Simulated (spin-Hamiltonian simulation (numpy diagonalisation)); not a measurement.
# χT and magnetisation of Eu²⁺

Computed from a spin Hamiltonian for Eu²⁺ in a powder, as isolated centres without exchange between them. Spin S = 7/2; g = 1.9907; D = 727 MHz. χ is taken as moment over field at 1 T.

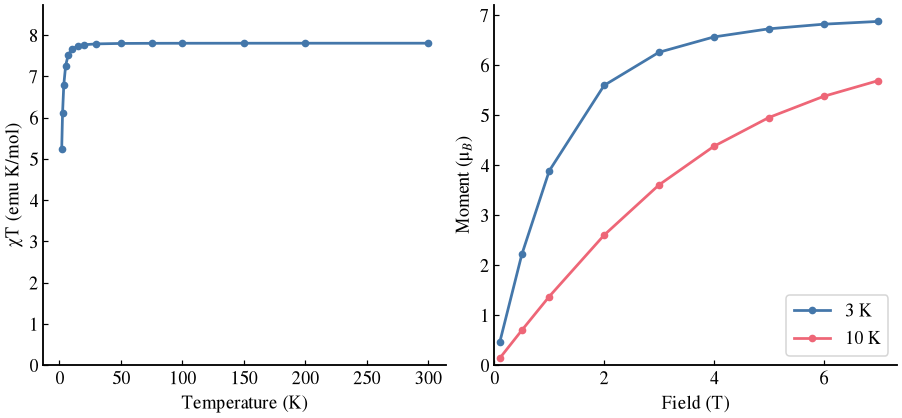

At 300 K χT is 7.805 emu K/mol, an effective moment of 7.90 μ_B. Free spins with S = 7/2 and these g values give the same: N_A μ_B² g² S(S + 1)/3k_B = 7.805. On cooling to 1.8 K it falls by 33 %. The field of 1 T used here begins to saturate the spins at such temperatures, which accounts for it. At 3 K and 7 T the moment is 6.88 μ_B, close to the saturation value g S = 6.97 μ_B.
